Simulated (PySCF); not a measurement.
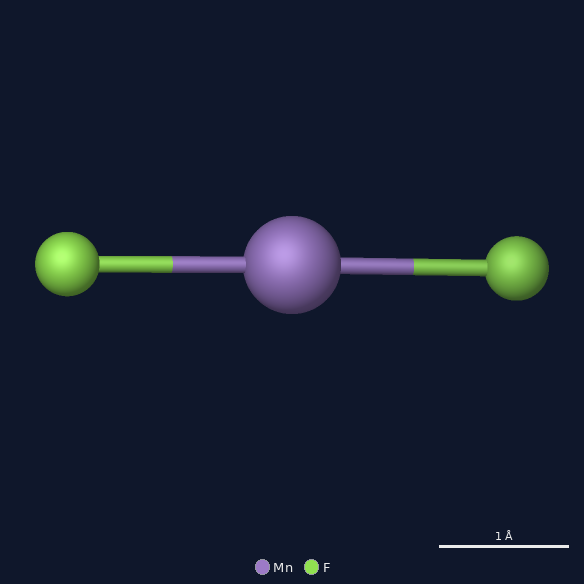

Every bond is drawn as one stick, whatever its order.

Charge 0, sextet. The computed structure is the end point of a PBE0-D3(BJ)/def2-SVP optimisation. No frequency run is at hand to confirm it as a minimum. Other spin states may lie lower.

What does the picture show?

It has 3 atoms: 1 manganese and 2 fluorine (MnF₂). Its SMILES string is `[F][Mn][F]`. This geometry has D∞h symmetry. It is an open-shell species. All atoms lie on one line. Coordination: 1 Mn linear.

The PBE0-D3(BJ)/def2-SVP geometry optimisation behind this (3 atoms in its input) took 7 s of wall time on one thread (processor not recorded).
